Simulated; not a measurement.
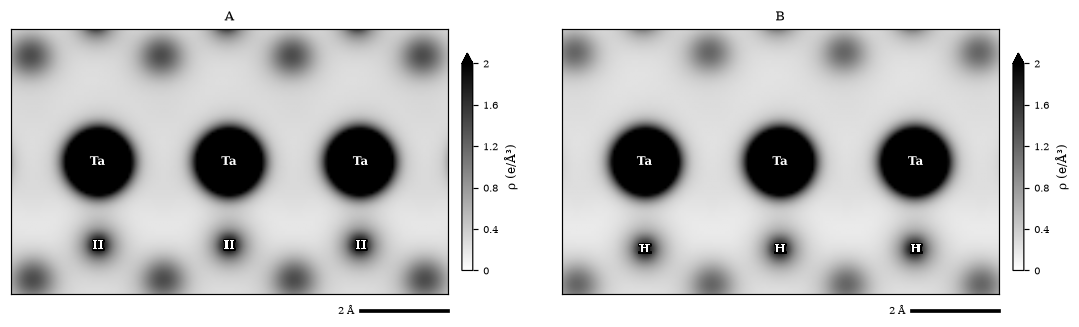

Ta₂H₃. The valence electron density of two cells that differ in size and shape, on the (010) plane of each (indices in the axes of the calculation cell), at one length scale and on one colour scale; one has 7.9 and the other 8.7 Å³ an atom.

Space group C2/m; a structure generated by program, which may or may not match a known phase; computed without spin polarisation.

The calculation used an electronic-structure code, DFT PBE, scalar-relativistic, plane waves, PAW.

In a PAW calculation such maps are meaningful between the atoms, not at the nuclei.

> Which is the denser cell? Describe the effect of the change.

Panel A is the smaller cell, by 9 % in volume. From the larger cell to the smaller, one Ta–H contact goes from 2.01 to 1.92 Å, and the density at its midpoint from 0.65 to 0.82 e/Å³; the pressure goes from 0.0 to 23 GPa.

Wall-clock times with 5 atoms in the input: PBE fixed-volume relaxation, 94 s; PBE single point, 1.9 min. They ran on one thread of Arm Neoverse V1. This isn't a like-for-like benchmark. The hosts were shared, so the times are rough. The program was a development build.
